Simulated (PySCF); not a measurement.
**Run report: C$_{2}$H$_{9}$FOSi$_{2}$, geometry relaxation**

System: C$_{2}$H$_{9}$FOSi$_{2}$, SMILES C[Si](C)(F)O[SiH3].
Method: PBE0-D3(BJ)/def2-SVP geometry optimisation, gas phase (PySCF 2.14.0).

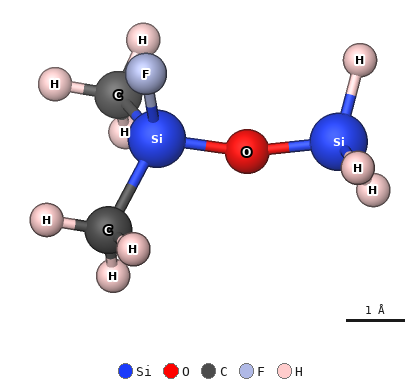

Figure 1. The input geometry (ball-and-stick view, seen at a tilt).

### Results in brief

- outcome: converged
- total energy: −834.962735 hartree
- dipole moment: 1.51 D
- point group: C1
- hardware: 1 CPU thread, shared host
- wall time: 69 s
- peak memory: 0.77 GiB

### Input
```
{"job": {"xc": "PBE0", "basis": "def2-SVP", "d3": "d3bj", "grid": 2, "kind": "geom", "shake": 0.01}, "charge": 0, "multiplicity": 1}
Si    -0.479575    -0.085104     0.393274
O      1.007831     0.124224    -0.139543
Si     2.589814     0.419553    -0.146431
C     -1.547551     1.350081    -0.265237
C     -1.098792    -1.817972    -0.006453
F     -0.430886     0.091831     2.000485
H      2.956322     0.479960    -1.558339
H      2.855607     1.699453     0.538422
H      3.258859    -0.684921     0.570785
H     -1.605880     1.366000    -1.336381
H     -1.214142     2.306164     0.086376
H     -2.597759     1.252291     0.095667
H     -0.446101    -2.539435     0.412901
H     -2.096633    -1.987565     0.433591
H     -1.162039    -1.999932    -1.064446
```

The first line tells a small driver script what to run in PySCF; the rest is the geometry in Å.

Run as:
```bash
OMP_NUM_THREADS=1 python <driver script> task.json out
```

### Output
```
step   0  E = -834.95293319  max force = 0.044004
step   1  E = -834.96204097  max force = 0.006026
step   2  E = -834.96239696  max force = 0.002400
step   3  E = -834.96245483  max force = 0.001807
step   4  E = -834.96250075  max force = 0.001726
step   5  E = -834.96257189  max force = 0.002369
step   6  E = -834.96263797  max force = 0.001717
step   7  E = -834.96269966  max force = 0.000844
step   8  E = -834.96272509  max force = 0.000460
step   9  E = -834.96273499  max force = 0.000437
optimisation converged
```

### Trajectory as extended XYZ (Å, eV, eV/Å), 10 frames, from step=0 to step=9
```
15
Properties=species:S:1:pos:R:3:forces:R:3 step=0 energy=-22720.22657
Si   -0.4796   -0.0851    0.3933   -2.2628   0.3308  -0.3025
O     1.0078    0.1242   -0.1395   -0.0036  -0.2046  -0.5614
Si    2.5898    0.4195   -0.1464    0.8029   0.1009   0.2550
C    -1.5475    1.3501   -0.2652   -0.7444  -1.6052   1.0653
C    -1.0988   -1.8180   -0.0065   -0.8687   1.5351   0.5204
F    -0.4309    0.0918    2.0005   -0.0346  -0.1065   0.4954
H     2.9563    0.4800   -1.5583    0.4711   0.0562  -0.5215
H     2.8556    1.6994    0.5384    0.2071   0.2967   0.1029
H     3.2589   -0.6849    0.5708    0.3632  -0.1674   0.0636
H    -1.6059    1.3660   -1.3364    0.1119   0.0000  -1.0332
H    -1.2141    2.3062    0.0864    0.5669   0.8637   0.3222
H    -2.5978    1.2523    0.0957    0.3605  -0.0814  -0.0722
H    -0.4461   -2.5394    0.4129    1.0249  -1.0521   0.6330
H    -2.0966   -1.9876    0.4336    0.0527   0.0792  -0.0611
H    -1.1620   -1.9999   -1.0644   -0.0471  -0.0453  -0.9058
15
Properties=species:S:1:pos:R:3:forces:R:3 step=1 energy=-22720.47441
Si   -0.5197   -0.0444    0.3919   -0.2154  -0.3099   0.2069
O     1.0014    0.1738   -0.1886    0.1301   0.1216  -0.1328
Si    2.6268    0.4834   -0.1933    0.0310  -0.0015   0.0190
C    -1.6950    1.2378   -0.2605    0.2925   0.2311  -0.0951
C    -1.0579   -1.7935    0.0665    0.0795   0.0028  -0.1116
F    -0.4455    0.1224    2.0165    0.0274   0.0859  -0.1163
H     3.1144    0.5578   -1.6036   -0.0858  -0.0001   0.0176
H     2.9180    1.7851    0.4818   -0.0311  -0.0349   0.0037
H     3.3770   -0.6094    0.4991   -0.0647   0.0270   0.0159
H    -1.7406    1.2321   -1.3621    0.0495  -0.0390   0.0573
H    -1.3705    2.2437    0.0567   -0.0203  -0.0497  -0.0396
H    -2.7121    1.0857    0.1170   -0.1380  -0.0983   0.1091
H    -0.3476   -2.5095    0.5067    0.0345   0.0217   0.0192
H    -2.0462   -1.9927    0.5035   -0.0783   0.0212   0.0210
H    -1.1132   -2.0002   -1.0146   -0.0109   0.0222   0.0255
15
Properties=species:S:1:pos:R:3:forces:R:3 step=2 energy=-22720.48410
Si   -0.5193   -0.0587    0.3951   -0.0689  -0.1063   0.1234
O     0.9965    0.1704   -0.1963    0.0473   0.0231  -0.1115
Si    2.6161    0.4931   -0.1959   -0.0123  -0.0032   0.0242
C    -1.6705    1.2376   -0.2580    0.0000   0.1074  -0.0085
C    -1.0647   -1.8013    0.0654    0.0120  -0.0190  -0.0181
F    -0.4339    0.1262    2.0149    0.0154   0.0103  -0.0328
H     3.0878    0.5710   -1.6088   -0.0126   0.0044  -0.0031
H     2.8886    1.7946    0.4830    0.0064  -0.0002   0.0073
H     3.3621   -0.5950    0.5031    0.0022   0.0044   0.0143
H    -1.7110    1.2209   -1.3581    0.0014  -0.0237   0.0063
H    -1.3377    2.2410    0.0523   -0.0041  -0.0226  -0.0060
H    -2.6911    1.0861    0.1268    0.0107  -0.0085  -0.0046
H    -0.3540   -2.5179    0.5052    0.0006   0.0079   0.0055
H    -2.0563   -1.9929    0.5040    0.0027   0.0090  -0.0038
H    -1.1233   -2.0033   -1.0156   -0.0008   0.0169   0.0076
15
Properties=species:S:1:pos:R:3:forces:R:3 step=3 energy=-22720.48567
Si   -0.5189   -0.0665    0.3957   -0.0192   0.0228   0.0547
O     0.9930    0.1664   -0.2079    0.0068  -0.0177  -0.0929
Si    2.6105    0.4966   -0.1983   -0.0078   0.0049   0.0357
C    -1.6631    1.2400   -0.2549   -0.0206   0.0003   0.0163
C    -1.0682   -1.8063    0.0652   -0.0002  -0.0100   0.0065
F    -0.4193    0.1231    2.0130    0.0051  -0.0114   0.0017
H     3.0841    0.5761   -1.6100    0.0052   0.0014  -0.0024
H     2.8734    1.7995    0.4821    0.0084   0.0032   0.0018
H     3.3570   -0.5856    0.5094    0.0093   0.0014   0.0024
H    -1.7065    1.2155   -1.3543   -0.0048  -0.0097  -0.0058
H    -1.3226    2.2413    0.0502    0.0081  -0.0022   0.0033
H    -2.6830    1.0937    0.1341    0.0067   0.0107  -0.0129
H    -0.3565   -2.5240    0.5013   -0.0052   0.0015  -0.0009
H    -2.0589   -1.9950    0.5073    0.0059  -0.0009  -0.0041
H    -1.1318   -2.0029   -1.0161    0.0024   0.0059  -0.0031
15
Properties=species:S:1:pos:R:3:forces:R:3 step=4 energy=-22720.48692
Si   -0.5173   -0.0729    0.3938    0.0277   0.0888   0.0013
O     0.9889    0.1612   -0.2287   -0.0318  -0.0428  -0.0684
Si    2.6044    0.4997   -0.2011    0.0085   0.0145   0.0448
C    -1.6586    1.2416   -0.2485   -0.0314  -0.0665   0.0243
C    -1.0722   -1.8102    0.0640   -0.0079   0.0036   0.0171
F    -0.3963    0.1170    2.0089   -0.0029  -0.0191   0.0240
H     3.0910    0.5775   -1.6084    0.0109  -0.0022  -0.0006
H     2.8553    1.8057    0.4785    0.0027   0.0036  -0.0036
H     3.3498   -0.5738    0.5214    0.0071  -0.0026  -0.0071
H    -1.7101    1.2085   -1.3474   -0.0047   0.0067  -0.0082
H    -1.3063    2.2405    0.0488    0.0107   0.0142   0.0035
H    -2.6769    1.1042    0.1479    0.0072   0.0190  -0.0101
H    -0.3582   -2.5298    0.4927   -0.0049  -0.0050  -0.0050
H    -2.0601   -1.9973    0.5127    0.0048  -0.0066  -0.0038
H    -1.1442   -2.0000   -1.0177    0.0040  -0.0056  -0.0081
15
Properties=species:S:1:pos:R:3:forces:R:3 step=5 energy=-22720.48886
Si   -0.5117   -0.0814    0.3862    0.0770   0.1218  -0.0615
O     0.9818    0.1504   -0.2750   -0.0790  -0.0607  -0.0248
Si    2.5934    0.5040   -0.2047    0.0374   0.0258   0.0485
C    -1.6537    1.2439   -0.2346   -0.0286  -0.1145   0.0224
C    -1.0783   -1.8150    0.0597   -0.0152   0.0228   0.0202
F    -0.3478    0.1039    1.9974   -0.0132  -0.0161   0.0435
H     3.1155    0.5735   -1.5996    0.0124  -0.0059   0.0019
H     2.8178    1.8184    0.4692   -0.0067   0.0024  -0.0093
H     3.3312   -0.5527    0.5504    0.0008  -0.0074  -0.0155
H    -1.7263    1.1985   -1.3321   -0.0022   0.0257  -0.0073
H    -1.2790    2.2387    0.0465    0.0078   0.0270  -0.0002
H    -2.6664    1.1245    0.1806    0.0050   0.0186   0.0025
H    -0.3594   -2.5390    0.4720   -0.0011  -0.0106  -0.0076
H    -2.0593   -2.0010    0.5232    0.0011  -0.0107  -0.0028
H    -1.1687   -1.9947   -1.0222    0.0045  -0.0184  -0.0101
15
Properties=species:S:1:pos:R:3:forces:R:3 step=6 energy=-22720.49065
Si   -0.5047   -0.0854    0.3752    0.0760   0.0823  -0.0742
O     0.9774    0.1405   -0.3172   -0.0812  -0.0486   0.0050
Si    2.5853    0.5062   -0.2044    0.0477   0.0245   0.0354
C    -1.6521    1.2450   -0.2229   -0.0117  -0.0883   0.0075
C    -1.0817   -1.8169    0.0535   -0.0149   0.0261   0.0113
F    -0.3069    0.0935    1.9837   -0.0132  -0.0042   0.0382
H     3.1453    0.5640   -1.5851    0.0071  -0.0056   0.0035
H     2.7836    1.8296    0.4606   -0.0105   0.0003  -0.0085
H     3.3107   -0.5370    0.5812   -0.0043  -0.0072  -0.0132
H    -1.7471    1.1950   -1.3186   -0.0014   0.0267  -0.0026
H    -1.2608    2.2376    0.0443    0.0008   0.0218  -0.0022
H    -2.6573    1.1392    0.2127    0.0020   0.0080   0.0124
H    -0.3585   -2.5444    0.4516    0.0023  -0.0090  -0.0052
H    -2.0562   -2.0031    0.5302   -0.0019  -0.0085  -0.0011
H    -1.1879   -1.9919   -1.0279    0.0032  -0.0185  -0.0062
15
Properties=species:S:1:pos:R:3:forces:R:3 step=7 energy=-22720.49233
Si   -0.4965   -0.0863    0.3601    0.0375   0.0065  -0.0434
O     0.9761    0.1311   -0.3556   -0.0431  -0.0168   0.0159
Si    2.5804    0.5068   -0.1996    0.0332   0.0114   0.0122
C    -1.6526    1.2453   -0.2141    0.0089  -0.0173  -0.0123
C    -1.0831   -1.8165    0.0450   -0.0083   0.0141  -0.0028
F    -0.2732    0.0873    1.9669   -0.0061   0.0073   0.0137
H     3.1802    0.5506   -1.5640   -0.0011  -0.0021   0.0030
H     2.7519    1.8394    0.4538   -0.0074  -0.0011  -0.0024
H     3.2882   -0.5256    0.6153   -0.0059  -0.0026  -0.0032
H    -1.7724    1.1976   -1.3077   -0.0029   0.0130   0.0031
H    -1.2509    2.2375    0.0419   -0.0059   0.0054  -0.0006
H    -2.6481    1.1471    0.2444   -0.0007  -0.0061   0.0152
H    -0.3564   -2.5467    0.4322    0.0033  -0.0022   0.0003
H    -2.0517   -2.0032    0.5334   -0.0026  -0.0014   0.0007
H    -1.2026   -1.9924   -1.0351    0.0010  -0.0082   0.0005
15
Properties=species:S:1:pos:R:3:forces:R:3 step=8 energy=-22720.49302
Si   -0.4914   -0.0862    0.3488    0.0048  -0.0236  -0.0089
O     0.9779    0.1263   -0.3738   -0.0062   0.0018   0.0075
Si    2.5801    0.5069   -0.1939    0.0096   0.0007   0.0002
C    -1.6534    1.2452   -0.2122    0.0130   0.0206  -0.0166
C    -1.0835   -1.8157    0.0387   -0.0016   0.0004  -0.0082
F    -0.2594    0.0866    1.9552   -0.0017   0.0079  -0.0011
H     3.2019    0.5423   -1.5485   -0.0033   0.0004   0.0013
H     2.7359    1.8443    0.4528   -0.0016  -0.0007   0.0018
H     3.2756   -0.5206    0.6374   -0.0031   0.0010   0.0033
H    -1.7887    1.2022   -1.3041   -0.0042   0.0009   0.0040
H    -1.2499    2.2379    0.0406   -0.0053  -0.0043   0.0018
H    -2.6419    1.1457    0.2611   -0.0005  -0.0098   0.0086
H    -0.3556   -2.5466    0.4228    0.0013   0.0018   0.0028
H    -2.0496   -2.0012    0.5325   -0.0009   0.0032   0.0009
H    -1.2088   -1.9952   -1.0403   -0.0002  -0.0003   0.0026
15
Properties=species:S:1:pos:R:3:forces:R:3 step=9 energy=-22720.49329
Si   -0.4889   -0.0867    0.3416   -0.0094  -0.0190   0.0074
O     0.9802    0.1240   -0.3811    0.0113   0.0062  -0.0009
Si    2.5810    0.5072   -0.1885   -0.0044  -0.0033  -0.0032
C    -1.6533    1.2450   -0.2135    0.0080   0.0225  -0.0106
C    -1.0840   -1.8156    0.0341    0.0024  -0.0054  -0.0069
F    -0.2552    0.0872    1.9480   -0.0002   0.0038  -0.0045
H     3.2137    0.5386   -1.5379   -0.0018   0.0011   0.0006
H     2.7284    1.8472    0.4548    0.0013  -0.0002   0.0030
H     3.2696   -0.5172    0.6520   -0.0005   0.0021   0.0046
H    -1.7970    1.2055   -1.3043   -0.0032  -0.0036   0.0022
H    -1.2507    2.2379    0.0398   -0.0022  -0.0055   0.0022
H    -2.6378    1.1419    0.2677   -0.0002  -0.0064   0.0017
H    -0.3564   -2.5466    0.4186   -0.0006   0.0020   0.0024
H    -2.0495   -1.9989    0.5299   -0.0002   0.0035   0.0004
H    -1.2110   -1.9976   -1.0443   -0.0003   0.0022   0.0016
```

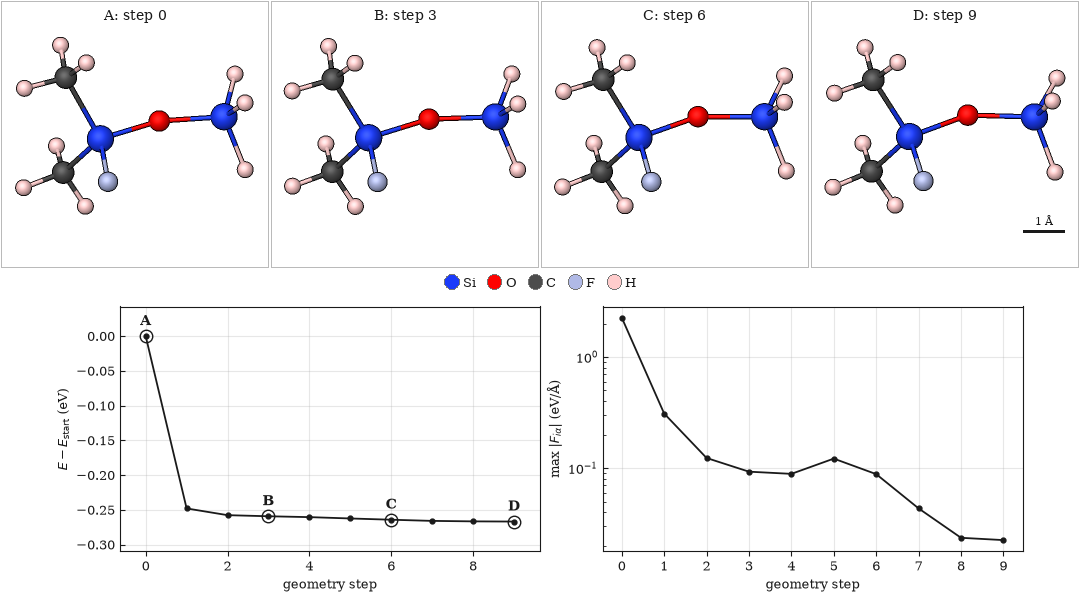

Figure 2. Frames of the relaxation (ball-and-stick view, seen at a tilt) above the curves, on which the letters mark them (steps are counted from 0).

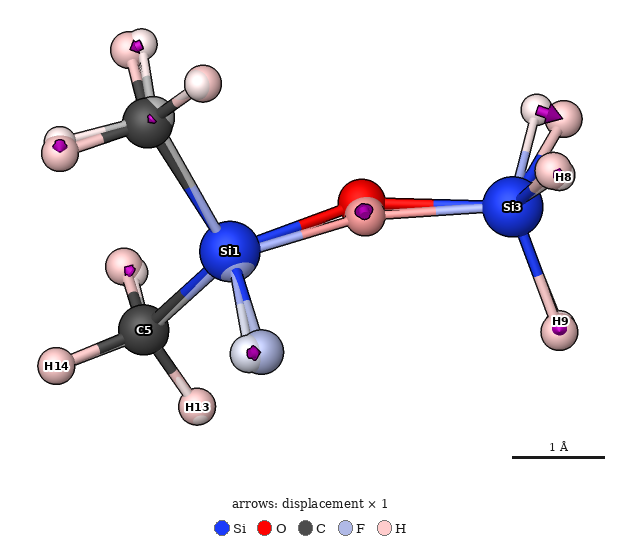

Figure 3. Start (faint) and end (solid) with the displacements as pink arrows, at true length (ball-and-stick view, seen at a tilt). The two geometries are laid on each other by the best rigid fit. The largest move after the best rigid fit is that of H7, 0.31 Å. By element the largest moves are H 0.31 Å, O 0.23 Å, F 0.16 Å, C 0.08 Å, Si 0.06 Å. Among the contacts that change: Si1–O2 1.594 → 1.651 Å, Si1–C4 1.906 → 1.854 Å, O2–Si3 1.609 → 1.657 Å, C5–H13 1.059 → 1.101 Å. Among the angles that change: Si1–O2–Si3 160.6° → 147.0°, H7–Si3–H9 112.8° → 109.2°, O2–Si3–H7 105.0° → 108.0°. Over 9 geometry steps the energy falls by 0.267 eV. Largest force component: 2.3 eV/Å at the start, 0.022 eV/Å at the end. (Atoms are counted from 1 in the order of the input.)

Hardware used: one thread of Intel Xeon 6975P-C. The machine was shared with other jobs.
